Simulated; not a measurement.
# Neighbours in AlGa₃P₄, shell by shell

AlGa₃P₄ (space group P4̄3m, No. 215), with a = 5.459 Å. Cell and atoms were relaxed with r²SCAN.

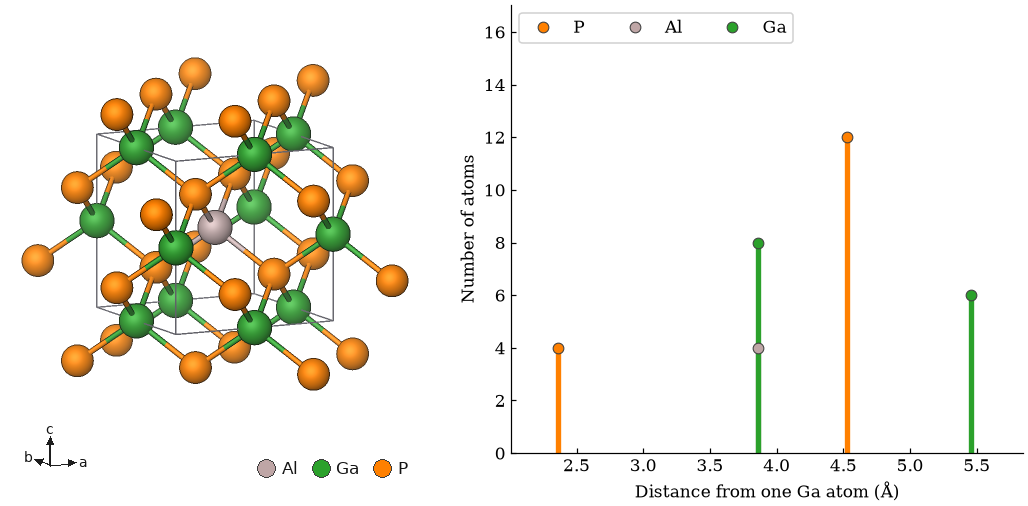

Counting outward from one Ga, the atoms come in shells: 4 P at 2.36 Å, 4 Al at 3.86 Å, 8 Ga at 3.86 Å and 12 P at 4.53 Å. A pair distribution function has its peaks at these distances, each broadened by the atoms' motion. The nearest other Ga atoms lie 3.86 Å away, 1.63 times as far as the first shell.

| distance (Å) | element | atoms |
| --- | --- | --- |
| 2.364 | P | 4 |
| 3.860 | Al | 4 |
| 3.860 | Ga | 8 |
| 4.527 | P | 12 |
| 5.459 | Ga | 6 |

The structure was constructed for the calculation and doesn't come from an experiment.

The run (cell relaxation, r2SCAN, AlGa3P4, 8 atoms, k-mesh 4×4×4, cutoff 500 eV) took 37 s on 4 threads of Intel Xeon at 2.50GHz (Skylake/Cascade Lake), shared host.
